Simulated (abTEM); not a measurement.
# Electron beams through MnTlCl₃ along [001]

MnTlCl₃ in the cubic space group Pm3̄m, with a = 5.059 Å. A parallel beam of 200 keV electrons enters along [001]; the intensities behind ever thicker crystals come from a multislice simulation (abTEM), averaged over 3 snapshots of vibrating atoms. Each diffracted beam stands for itself alone; its equivalents by symmetry are as strong.

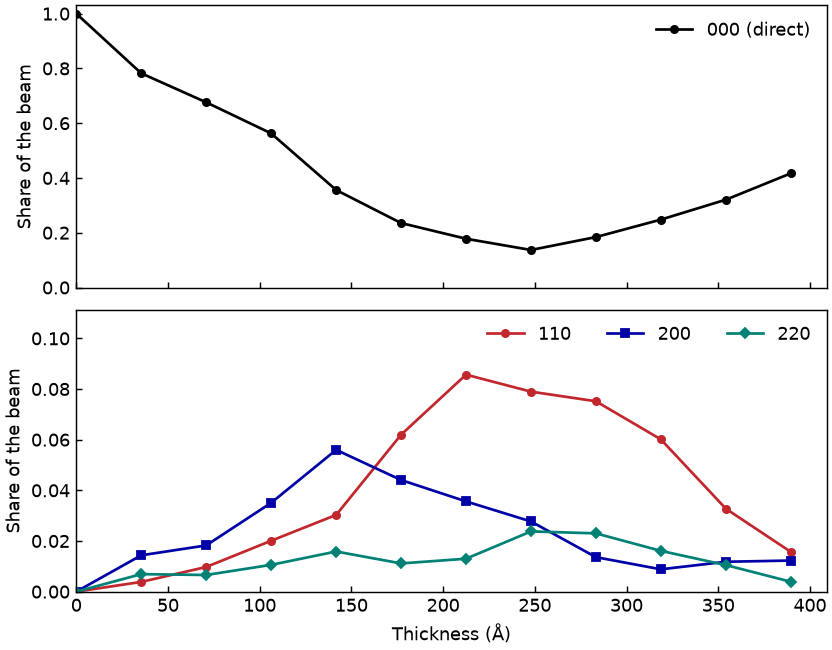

The direct beam falls to 14 % near 248 Å and is back at 42 % near 390 Å. Electrons scatter so strongly that those in the diffracted beams are scattered back again; in thick crystals intensity swings to and fro between the beams. The strongest diffracted beam, 110, reaches 8.6 % at 212 Å. The potential includes the change by bonding. With free atoms instead, the largest difference among the thicknesses shown is on 000 at 354 Å: 36.4 instead of 32.1 %. The points lie 35 Å apart, so quicker swings would not show. The run says nothing on whether this crystal structure is the stable one.

The run (abTEM, diffraction pattern, MnTlCl3) took 35 s on 1 thread of Intel Xeon Platinum 8375C at 2.90GHz (Ice Lake), shared host.
